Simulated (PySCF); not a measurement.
## Electronic structure of C4H6F3N (SMILES [H]/N=C(\C)CC(F)(F)F) in real space

| atom | x (Å) | y (Å) | z (Å) |
| --- | --- | --- | --- |
| C | -1.4395 | -0.3036 | -0.6218 |
| C | -0.6495 | -0.0179 | 0.6196 |
| N | -1.0671 | 0.4924 | 1.6875 |
| C | 0.8195 | -0.3842 | 0.5843 |
| C | 1.5731 | 0.3568 | -0.5035 |
| F | 1.2947 | 1.6663 | -0.5339 |
| F | 1.3092 | -0.1125 | -1.7356 |
| F | 2.9008 | 0.2490 | -0.3434 |
| H | -2.5064 | -0.2119 | -0.4294 |
| H | -1.1678 | 0.4092 | -1.3999 |
| H | -1.2239 | -1.3017 | -0.9971 |
| H | -2.0555 | 0.7317 | 1.7030 |
| H | 1.2654 | -0.1202 | 1.5447 |
| H | 0.9462 | -1.4538 | 0.4032 |

Geometry: GFN2-xTB.

Theory: PySCF, PBE0/pcSseg-1, SCF density, gas phase, non-relativistic.

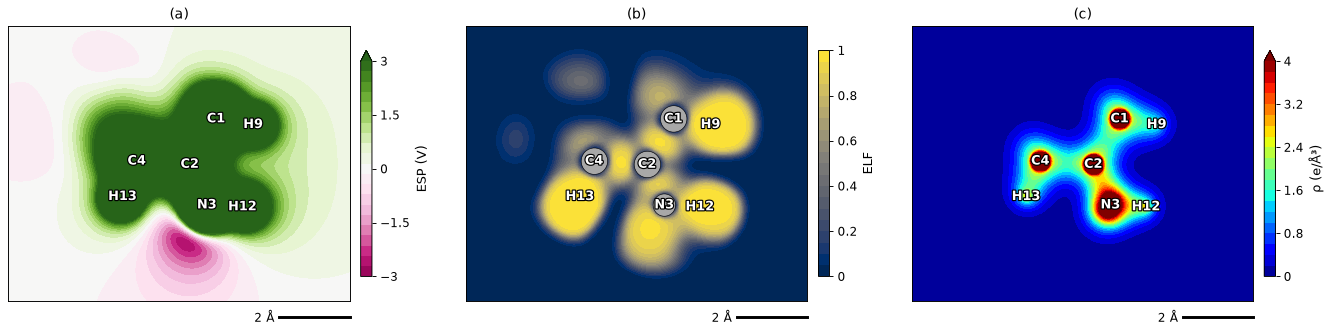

Figure 1. (a) electrostatic potential; (b) ELF; (c) total electron density on the plane of atoms C1, C2 and C4. Grey discs cover the atomic cores in the ELF map.

Question: Read the bonding off the picture.

Answer:
- The section cuts through C, N and H sites.
- C–N (1.26 Å): ρ is about 2.9 e/Å³ halfway; the ELF peaks at about 0.90 between the atoms: a multiple bond.
- C–C (1.50 Å): ρ at the midpoint is about 1.7 e/Å³; the ELF peaks at about 0.95 between the atoms, as expected for a covalent bond.
- N–H (1.02 Å): ρ at the midpoint is about 2.8 e/Å³; the ELF climbs to about 1 towards the hydrogen, as it does in any bond to H; a covalent bond by its length.
- C–H (1.09 Å): the density is about 2 e/Å³ at the midpoint; the ELF climbs to about 1 towards the hydrogen (a covalent bond by its length).
- The ELF also peaks beside N3, away from the bonds: lone-pair regions.
- In this plane, outside the dense part of the molecule, the potential is most negative (−2.6 V) near N3.

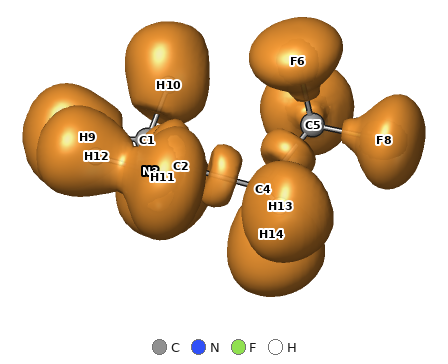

Figure 2. Isosurface of the electron localisation function at 0.75 (orange), seen at an oblique angle. Core shells and regions of very low density are left out.

Question: What do the ELF domains correspond to?

Answer: The ELF exceeds this value in three regions between bonded C–C atoms (shared pairs), five regions around hydrogen nuclei, three regions on F in which the atom's valence shell and bonds are merged and one joined region spread over several atoms (H, N), in which their bonds and any lone pairs are merged.


 C–F (1.34 Å): the ELF peaks at about 0.85 between the atoms (a shared but strongly polarised pair).

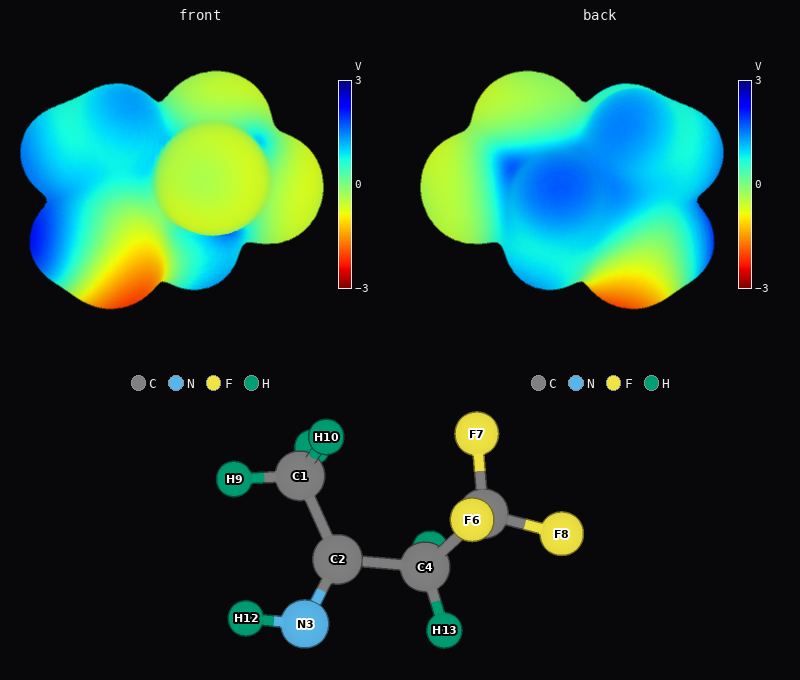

Figure 3. The electrostatic potential painted on the density surface at 0.004 e/bohr³, seen from the front and from behind; red is negative and blue positive. The bare structure is drawn below in the same view.

Question: Describe the electrostatic potential map.

Answer: The most negative region (about −2.0 V) lies over N3, the most positive (about +2.1 V) over H12. N3 is a likely acceptor of a hydrogen bond.

The PBE0/pcSseg-1 NMR shielding run behind this (14 atoms in its input) took 26 s of wall time on one thread of Arm Neoverse V1, with a peak memory of 0.74 GiB. The host was shared, so the time is rough.
